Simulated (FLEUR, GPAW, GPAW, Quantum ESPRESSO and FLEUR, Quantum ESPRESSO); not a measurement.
# MnGaAs2 (GaAs8x111 Mn2 nn): one magnetic problem, 3 codes

Aim: run the same typed orders of MnGaAs2 (GaAs8x111 Mn2 nn) in GPAW, Quantum ESPRESSO and FLEUR, with one cell, functional, mesh and smearing, and see how far moments and energies hang on the program.

Method: PBE with U = 4 eV on Mn, collinear spins, no spin–orbit coupling, Fermi–Dirac smearing of 0.05 eV, in GPAW, Quantum ESPRESSO and FLEUR.

### 1. The starting structure

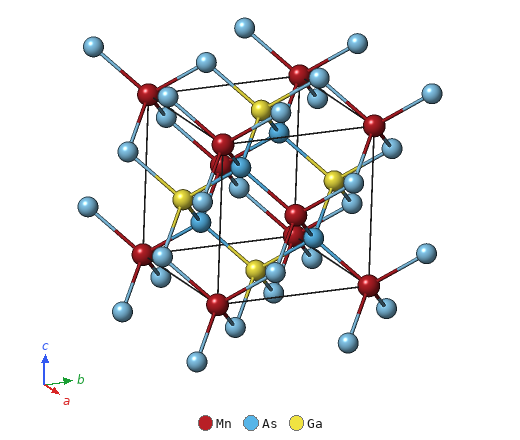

The starting structure, seen slightly off an axis (manganese red, arsenic blue, gallium yellow). Some periodic images of atoms are drawn too.

The cell is a made-up one and need not be a known phase.

### 2. Parallel start in GPAW

Plane waves with the program's own PAW setups, which fix its choice of frozen core and projectors.

File order1.py:

```python
import json
import numpy as np
from ase import Atoms
from ase.parallel import paropen, parprint
from gpaw import GPAW

atoms = Atoms(['Mn', 'As', 'Mn', 'As', 'Ga', 'As', 'Ga', 'As'],
    cell=[[5.653, 0.0, 0.0],
         [0.0, 5.653, 0.0],
         [0.0, 0.0, 5.653]],
    scaled_positions=[[0.0, 0.0, 0.0],
         [0.25, 0.25, 0.25],
         [0.0, 0.5, 0.5],
         [0.25, 0.75, 0.75],
         [0.5, 0.0, 0.5],
         [0.75, 0.25, 0.75],
         [0.5, 0.5, 0.0],
         [0.75, 0.75, 0.25]],
    pbc=True,
    magmoms=[4.5, 0.0, 4.5, 0.0, 0.0, 0.0, 0.0, 0.0])
atoms.calc = GPAW(mode={'name': 'pw', 'ecut': 450},
    xc='PBE',
    kpts={'size': (5, 5, 5), 'gamma': True},
    occupations={'name': 'fermi-dirac', 'width': 0.05},
    convergence={'density': 1e-05, 'energy': 1e-05},
    maxiter=200,
    mixer={'name': 'pulay', 'beta': 0.05, 'nmaxold': 6, 'weight': 50},
    setups={'Mn': ':d,4.0'},
    symmetry={'tolerance': 1e-4},
    txt='order1.txt')
e = atoms.get_potential_energy(force_consistent=True)
res = {'free_energy': e, 'energy_sigma0': atoms.get_potential_energy(), 'fermi_energy': atoms.calc.get_fermi_level()}
res['moments'] = atoms.get_magnetic_moments().tolist()
res['total'] = atoms.get_magnetic_moment()
parprint('site moments (muB):', np.round(res['moments'], 3))
parprint(f"total moment: {res['total']:.3f} muB")
parprint(f'free energy: {e:.6f} eV')
atoms.calc.write('order1.gpw')
with paropen('results.json', 'w') as f:
    json.dump(res, f)
```

Started as:

```
> OMP_NUM_THREADS=1 mpirun -n 4 gpaw python order1.py > order1.log
```

Numbers of over 12 decimals in the logs are rounded to 6 here.

What it wrote:

```text
site moments (muB): [ 4.183 -0.155  4.183 -0.155  0.034 -0.155  0.034 -0.155]
total moment: 8.000 muB
free energy: -41.694816 eV

--- order1.txt ---
Input parameters:
  mode=PW(ecut=450),
  convergence={'density': 1e-05, 'energy': 1e-05},
  kpts=MonkhorstPack(size=(5, 5, 5), gamma=True),
  maxiter=200,
  mixer=Pulay(name='pulay', nmaxold=6, beta=0.05, weight=50, sigma=0.015, g_ss=None),
  occupations=Occupations(name='fermi-dirac', width=0.05),
  setups={'Mn': ':d,4.0'},
  symmetry=Symmetry(tolerance=0.0001),
  xc=XC(name='PBE')

Diagonalizing LCAO Hamiltonian
Converting LCAO to pw mode
    .-------------.
   /|             |
  / |  As         |
 *  |             |
 |  |       As    |
 |Mn|             |
 |  |   Ga    As  |
 |  .-------------.
 | / As          /
 |/      Ga     /
 Mn------------*

Atoms  # Å, Bohr magnetons
|   | symbol |        x |        y |        z |    initial magnetic moments |
|---|--------|----------|----------|----------|-----------------------------|
| 0 |     Mn | 0.000000 | 0.000000 | 0.000000 | ( 0.0000,  0.0000,  4.5000) |
| 1 |     As | 1.413250 | 1.413250 | 1.413250 | ( 0.0000,  0.0000,  0.0000) |
| 2 |     Mn | 0.000000 | 2.826500 | 2.826500 | ( 0.0000,  0.0000,  4.5000) |
| 3 |     As | 1.413250 | 4.239750 | 4.239750 | ( 0.0000,  0.0000,  0.0000) |
| 4 |     Ga | 2.826500 | 0.000000 | 2.826500 | ( 0.0000,  0.0000,  0.0000) |
| 5 |     As | 4.239750 | 1.413250 | 4.239750 | ( 0.0000,  0.0000,  0.0000) |
| 6 |     Ga | 2.826500 | 2.826500 | 0.000000 | ( 0.0000,  0.0000,  0.0000) |
| 7 |     As | 4.239750 | 4.239750 | 1.413250 | ( 0.0000,  0.0000,  0.0000) |

[...]
Energy contributions:
  Kinetic:         122.206783
  Coulomb:        -106.854730
  Zero:              0.224920
  External:          0.000000
  Xc:              -57.259652
  Entropy:          -0.012137
  Spinorbit:         0.000000
  ----------------------------
  Free energy:     -41.694816
  Extrapolated:    -41.688747

dipole moment: (-25.190806, -27.034648, -27.034648)  # |e|*Ang

Total magnetic moment: (0.000000, 0.000000, 8.000063)

Local magnetic moments
|        x |        y |         z |
|----------|----------|-----------|
| 0.000000 | 0.000000 |  4.183137 |  # Mn   0
| 0.000000 | 0.000000 | -0.155347 |  # As   1
| 0.000000 | 0.000000 |  4.183137 |  # Mn   2
| 0.000000 | 0.000000 | -0.155347 |  # As   3
| 0.000000 | 0.000000 |  0.033988 |  # Ga   4
| 0.000000 | 0.000000 | -0.155347 |  # As   5
| 0.000000 | 0.000000 |  0.033988 |  # Ga   6
| 0.000000 | 0.000000 | -0.155347 |  # As   7

Fermi level: 4.542
Eigenvalues  # (at kpt = [0.000, 0.000, 0.000])
| band index |      eig [eV] | occ [0-1] |      eig [eV] | occ [0-1] |
|------------|---------------|-----------|---------------|-----------|
|          0 |       -76.751 |     1.000 |       -72.073 |     1.000 |
|        ... |               |           |               |           |
|         20 |         0.004 |     1.000 |         3.098 |     1.000 |
|         21 |         0.117 |     1.000 |         3.775 |     1.000 |
|         22 |         0.117 |     1.000 |         3.964 |     1.000 |
|         23 |         0.322 |     1.000 |         3.964 |     1.000 |
[...]
|         32 |         6.159 |     0.000 |         7.875 |     0.000 |
|         33 |         6.159 |     0.000 |         9.227 |     0.000 |
|         34 |         6.290 |     0.000 |         9.227 |     0.000 |
|        ... |               |           |               |           |
|         42 |         9.998 |     0.000 |        10.984 |     0.000 |

No gap
No difference between direct/indirect transitions

[key lines of the parts left out:]
Converged in 25 steps
```

Spin moment in the augmentation sphere by atom:

```csv
atom,spin moment in the augmentation sphere (μB)
Mn1,4.18
As2,-0.16
Mn3,4.18
As4,-0.16
Ga5,0.03
As6,-0.16
Ga7,0.03
As8,-0.16
```

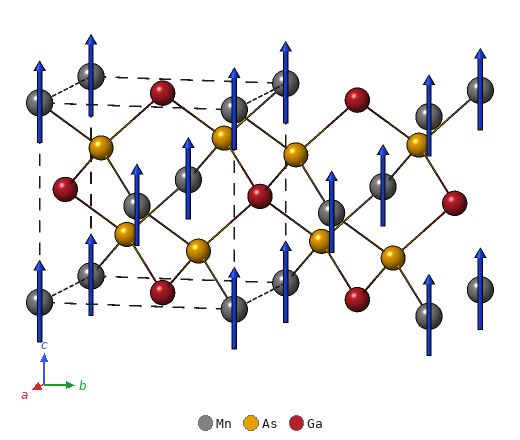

Spin moment in the augmentation sphere as arrows, the longest 4.18 μB. Up and down stand for the sign. Arrows give size and sign along the axis of quantisation, drawn up and down the page. Bonds to atoms that aren't drawn are left out. 1×2×1 cells are drawn. Some periodic images of atoms are drawn too.

The run ends ferromagnetic, with a net moment of 8.00 μB a cell.

### 3. Quantum ESPRESSO: the parallel start

Plane waves with published pseudopotentials, named in the input.

File pw.in:

```
&CONTROL
  calculation = 'scf'
  prefix = 'pwscf'
  outdir = './tmp'
  pseudo_dir = './pseudo'
  disk_io = 'nowf'
/
&SYSTEM
  ibrav = 0
  celldm(1) = 8
  nat = 8
  ntyp = 3
  ecutwfc = 40
  ecutrho = 280
  nbnd = 61
  occupations = 'smearing'
  smearing = 'fd'
  degauss = 0.00367493
  nspin = 2
  starting_magnetization(1) = 0.3
  starting_magnetization(2) = 0
  starting_magnetization(3) = 0
/
&ELECTRONS
  conv_thr = 1.6d-08
  electron_maxstep = 150
  mixing_beta = 0.3
/
ATOMIC_SPECIES
Mn     54.9380 mn_pbe_v1.5.uspp.F.UPF
As     74.9216 as_pbe_v1.uspp.F.UPF
Ga     69.7230 ga_pbe_v1.4.uspp.F.UPF
CELL_PARAMETERS alat
   1.3353277228137    0.0000000000000    0.0000000000000
   0.0000000000000    1.3353277228137    0.0000000000000
   0.0000000000000    0.0000000000000    1.3353277228137
ATOMIC_POSITIONS crystal
Mn      0.0000000000    0.0000000000    0.0000000000
As      0.2500000000    0.2500000000    0.2500000000
Mn      0.0000000000    0.5000000000    0.5000000000
As      0.2500000000    0.7500000000    0.7500000000
Ga      0.5000000000    0.0000000000    0.5000000000
As      0.7500000000    0.2500000000    0.7500000000
Ga      0.5000000000    0.5000000000    0.0000000000
As      0.7500000000    0.7500000000    0.2500000000
K_POINTS automatic
5 5 5 0 0 0
HUBBARD {ortho-atomic}
U Mn-3d 4.0000
```

Started as:

```
> OMP_NUM_THREADS=1 mpirun -n 4 pw.x -nk 4 -in pw.in > pw.out
```

What it wrote:

```text
Program PWSCF v.7.5 starts
     [... lines left out ...]
     number of atoms/cell      =            8
     [... lines left out ...]
     number of electrons       =        88.00
     number of Kohn-Sham states=           61
     kinetic-energy cutoff     =      40.0000  Ry
     charge density cutoff     =     280.0000  Ry
     scf convergence threshold =      1.6E-08
     [... lines left out ...]
      8 Sym. Ops. (no inversion) found
     [... lines left out ...]
     number of k points=    18  Fermi-Dirac smearing, width (Ry)=  0.0037
     [... lines left out ...]
     iteration # 14     ecut=    40.00 Ry     beta= 0.30
     [... lines left out ...]
     Magnetic moment per site  (integrated on atomic sphere of radius R)
     atom   1 (R=0.239)  charge= 13.0248  magn=  4.0653
     atom   2 (R=0.239)  charge=  2.7450  magn= -0.1700
     atom   3 (R=0.239)  charge= 13.0248  magn=  4.0653
     atom   4 (R=0.239)  charge=  2.7450  magn= -0.1700
     atom   5 (R=0.239)  charge= 17.0415  magn=  0.0265
     atom   6 (R=0.239)  charge=  2.7450  magn= -0.1700
     atom   7 (R=0.239)  charge= 17.0415  magn=  0.0265
     atom   8 (R=0.239)  charge=  2.7450  magn= -0.1700
     [... lines left out ...]
     Tr[ns(  1)] (up, down, total) =   4.86232  0.45597  5.31829
     [... lines left out ...]
     Tr[ns(  3)] (up, down, total) =   4.86232  0.45598  5.31830
     [... lines left out ...]
     the Fermi energy is     6.9681 ev
!    total energy              =   -1414.01496361 Ry
     estimated scf accuracy    <          2.1E-09 Ry
     smearing contrib. (-TS)   =      -0.00088115 Ry
     [... lines left out ...]
     total magnetization       =     8.00 Bohr mag/cell
     absolute magnetization    =    10.11 Bohr mag/cell
     convergence has been achieved in  14 iterations
   JOB DONE.
```

Elapsed: 2.8 min, on 4 MPI ranks of Intel Xeon at 2.70GHz, shared host; peak memory 1 GiB.

The run ends ferromagnetic, with a net moment of 8 μB a cell, as in GPAW.

(Part 1 of 2 ends here.)

[Logs and program files are shortened in this print: banners, set-up blocks, solver, clock and traceback lines can be left out without a mark of their own.]

[Logs are printed without paths, hosts, clocks, repeated set-up lines and the standing remarks that a program may print on its own settings, such as how far it seeks lower states.]

[Hosts, paths, dates, database ids (printed as entryN), source tags and the programs' standing remarks are cut or masked in the printed files.]

[Where a cell is said to come from a database of computed structures, the database is the Materials Project.]
